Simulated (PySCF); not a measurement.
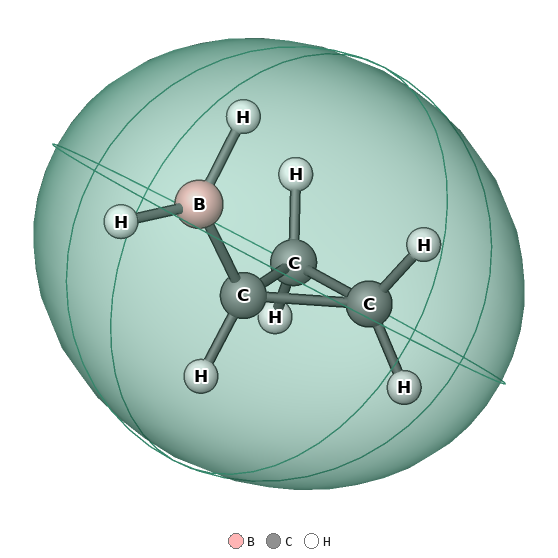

The ellipsoid shows the static dipole polarisability: its half-axes are proportional to the principal values. The computed structure is the end point of a GFN2-xTB optimisation. No frequency run is at hand to confirm it as a minimum. Method: CAM-B3LYP/def2-SVPD (PySCF 2.14.0).

**Give the principal values, the mean and the anisotropy.**

Principal values 43.9, 44.9, 57.7 bohr³; mean 48.8 bohr³ (7.23 Å³); anisotropy 13.3 bohr³, so the longest axis is 1.31 times the shortest.

The geometry is semi-empirical. Around B such bond lengths and angles can be off by a tenth of an ångström or more and by several degrees, and values that hang on the shape move with them.

Timing: the TDDFT CAM-B3LYP/def2-SVPD run behind this (11 atoms in its input) took 10 s of wall time on one thread (processor not recorded).
